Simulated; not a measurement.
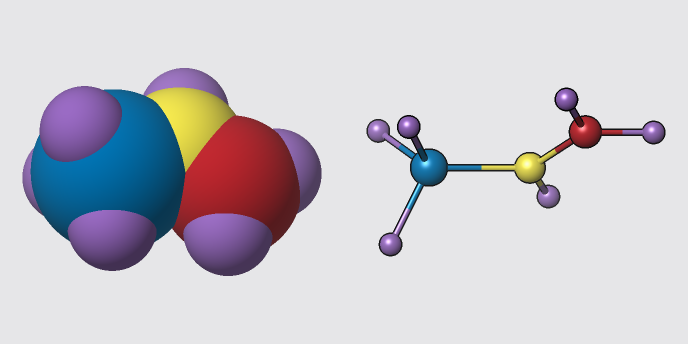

Both panels show the same species. Colours: boron red, carbon yellow, silicon blue, hydrogen purple.

State: charge −1, singlet. Computed geometry: PBE0-D4/def2-TZVPD optimisation. No frequency run is at hand to confirm it as a minimum.

> Which formula does it have?

CH6BSi(-), 9 atoms: 1 carbon, 6 hydrogen, 1 boron and 1 silicon.

> Which point group does it belong to?

Cs.

Cost: the PBE0-D4/def2-TZVPD run behind this (9 atoms in its input) took 20 s of wall time on 2 threads of Arm Neoverse V1. The host was shared with other jobs. The program was a development build.
